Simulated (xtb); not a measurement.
**GFN2-xTB run of C3H5Al (SMILES [AlH2][CH]1C=C1)**

Wanted: a geometry optimisation of C3H5Al. 

Program for the calculation: xtb 6.7.1.

3 further runs of the same task are left out: 3 set aside as unsound or not needed.

### 1 The system as given

C3H5Al has 9 atoms, charge 0, and is taken as a singlet. SMILES: `[AlH2][CH]1C=C1`. All atoms were displaced at random from a relaxed shape. The run starts from this shape.

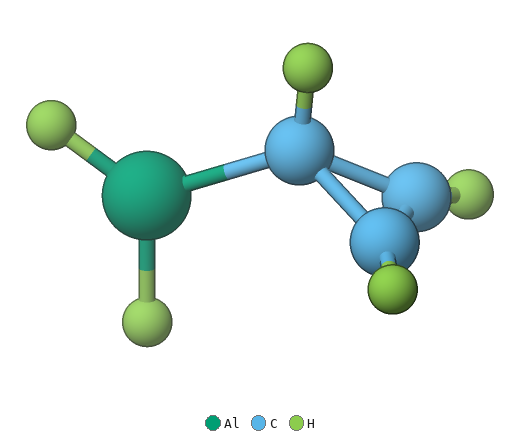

The structure, seen from a chosen angle (aluminium teal, carbon blue, hydrogen green).

### 2 A structure relaxation at GFN2-xTB

detailed.inp reads:

```
$opt
   hessian=old
$end
```

mol.coord reads:

```
$coord
     -1.050687725292      2.733205380352     -1.672143058636  al
      1.073515616877     -0.206792729818     -0.388130848737  c
      0.095279991204     -2.890411696660      0.354361442890  c
      0.432312645531     -1.586443978885      2.222847045875  c
     -0.156658295731      4.660612643903     -3.275934723345  h
     -3.882480117566      2.608993682181     -0.623647415649  h
      3.137342209365     -0.226748237694     -0.799259664410  h
     -0.618639641419     -4.435678543289     -0.451871310921  h
      0.841608426863     -1.138484401042      4.342326072733  h
$end
```

Launch:

```bash
$ xtb mol.coord --gfn2 -o tight --input detailed.inp > xtb.out
```

The program printed:

```text
* xtb version 6.7.1
[...]
          :  # basis functions                  27          :
[...]
          :  # electrons                        20          :
[...]
          :  Hamiltonian                  GFN2-xTB          :
[...]
          :  net charge                          0          :
          :  unpaired electrons                  0          :
[...]
   *** convergence criteria satisfied after 13 iterations ***
[...]
   *** GEOMETRY OPTIMIZATION CONVERGED AFTER 19 ITERATIONS ***
[...]
   *** convergence criteria satisfied after 3 iterations ***
[...]
         ::                     SUMMARY                     ::
         :::::::::::::::::::::::::::::::::::::::::::::::::::::
         :: total energy              -9.909785859872 Eh    ::
         :: gradient norm              0.000253902626 Eh/a0 ::
         :: HOMO-LUMO gap              3.899067993397 eV    ::
         ::.................................................::
         :: SCC energy               -10.077953974280 Eh    ::
         :: -> isotropic ES            0.025246810957 Eh    ::
         :: -> anisotropic ES          0.004974143382 Eh    ::
         :: -> anisotropic XC          0.000618101283 Eh    ::
         :: -> dispersion             -0.004376349931 Eh    ::
         :: repulsion energy           0.168168114408 Eh    ::
         :: add. restraining           0.000000000000 Eh    ::
         :: total charge               0.000000000000 e     ::
         :::::::::::::::::::::::::::::::::::::::::::::::::::::
[...]
        10        2.0000           -0.3623285              -9.8595 (HOMO)
        11                         -0.2190404              -5.9604 (LUMO)
[...]
     #   Z          covCN         q      C6AA      α(0)
     1  13 al       2.609     0.356    94.388    19.855
     2   6 c        3.708    -0.135    23.252     6.892
     3   6 c        2.887    -0.024    28.598     8.767
     4   6 c        2.887    -0.024    28.601     8.768
     5   1 h        0.880    -0.162     8.379     4.531
     6   1 h        0.880    -0.159     8.219     4.488
     7   1 h        0.922     0.035     2.522     2.483
     8   1 h        0.927     0.057     2.233     2.337
     9   1 h        0.927     0.057     2.236     2.338
[...]
     #   Z sym  total        # sym  WBO       # sym  WBO       # sym  WBO
 ---------------------------------------------------------------------------
     1  13 al   3.095 --     2 c    1.048     6 h    0.897     5 h    0.895
     2   6 c    3.831 --     1 al   1.048     7 h    0.907     4 c    0.881
                             3 c    0.881
     3   6 c    3.958 --     4 c    2.017     8 h    0.961     2 c    0.881
     4   6 c    3.958 --     3 c    2.017     9 h    0.961     2 c    0.881
     5   1 h    0.974 --     1 al   0.895
     6   1 h    0.975 --     1 al   0.897
     7   1 h    0.999 --     2 c    0.907
     8   1 h    0.997 --     3 c    0.961
     9   1 h    0.997 --     4 c    0.961
 ---------------------------------------------------------------------------
[...]
molecular dipole:
                 x           y           z       tot (Debye)
 q only:        0.209      -0.495       0.280
   full:        0.287      -0.641       0.359       2.006
molecular quadrupole (traceless):
[...]
          | TOTAL ENERGY               -9.909785859872 Eh   |
          | GRADIENT NORM               0.000253902626 Eh/α |
          | HOMO-LUMO GAP               3.899067993397 eV   |
           -------------------------------------------------
[...]
```

Standard error:

```text
normal termination of xtb
```

It took 0.14 s on 1 thread of Intel Xeon at 2.70GHz, shared host.

Steps, from the record of the run:

```tsv
step	energy from the first frame kept (eV)
0	0.0000
1	-0.7148
2	-0.7762
3	-0.7615
4	-0.7866
5	-0.7879
6	-0.7899
7	-0.7901
8	-0.7902
9	-0.7902
10	-0.7902
11	-0.7902
12	-0.7903
13	-0.7903
14	-0.7904
15	-0.7904
16	-0.7905
17	-0.7905
18	-0.7905
```

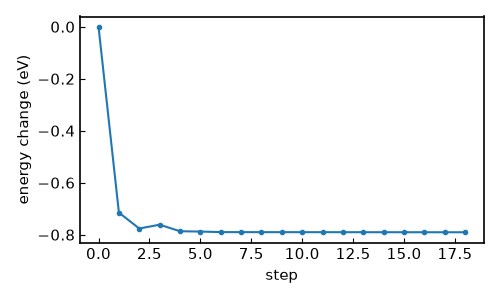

Energy along the run.

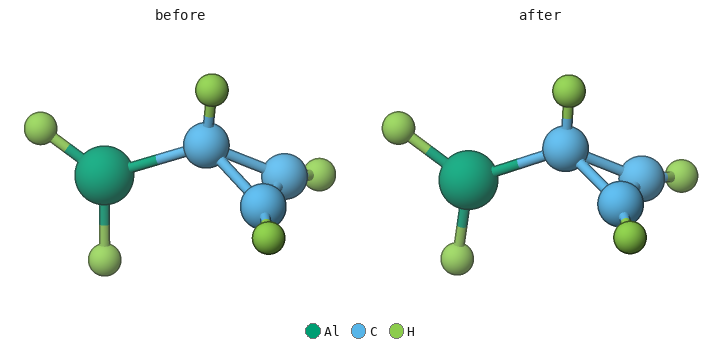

Before and after, at one scale.

After the run. Bond lengths: Al1–C2 1.979 Å, C2–C3 1.537 Å, C2–C4 1.537 Å, C3–C4 1.289 Å, Al1–H5 1.552 Å, Al1–H6 1.553 Å, C2–H7 1.107 Å, C3–H8 1.062 Å, C4–H9 1.062 Å. Some angles: Al1–C2–C3 122.9°, Al1–C2–C4 123.0°, C3–C2–C4 49.6°, C2–C3–C4 65.2°, C2–C4–C3 65.2°, Al1–C2–H7 117.3°, C3–C2–H7 113.3°, C4–C2–H7 113.3°, C2–Al1–H5 122.5°, C2–Al1–H6 122.1°.

### 3 What came out

Level: GFN2-xTB.

| quantity | value |
| --- | --- |
| total energy at the end | -9.90979 Eh |
| dipole moment | 2.01 D |
| HOMO energy | -9.86 eV |
| LUMO energy | -5.96 eV |
| HOMO–LUMO gap | 3.90 eV |
| dispersion energy | -11.49 kJ/mol |
| mean polarisability (D4 model) | 60.5 bohr³ |

**Reading.** At the final geometry: Bond lengths: Al1–C2 1.979 Å, C2–C3 1.537 Å, C2–C4 1.537 Å, C3–C4 1.289 Å, Al1–H5 1.552 Å, Al1–H6 1.553 Å, C2–H7 1.107 Å, C3–H8 1.062 Å, C4–H9 1.062 Å. Some angles: Al1–C2–C3 122.9°, Al1–C2–C4 123.0°, C3–C2–C4 49.6°, C2–C3–C4 65.2°, C2–C4–C3 65.2°, Al1–C2–H7 117.3°, C3–C2–H7 113.3°, C4–C2–H7 113.3°, C2–Al1–H5 122.5°, C2–Al1–H6 122.1°. The optimisation took 19 steps and changed the energy by -0.791 eV. Mulliken charges run from -0.16 on H5 to +0.36 on Al1.
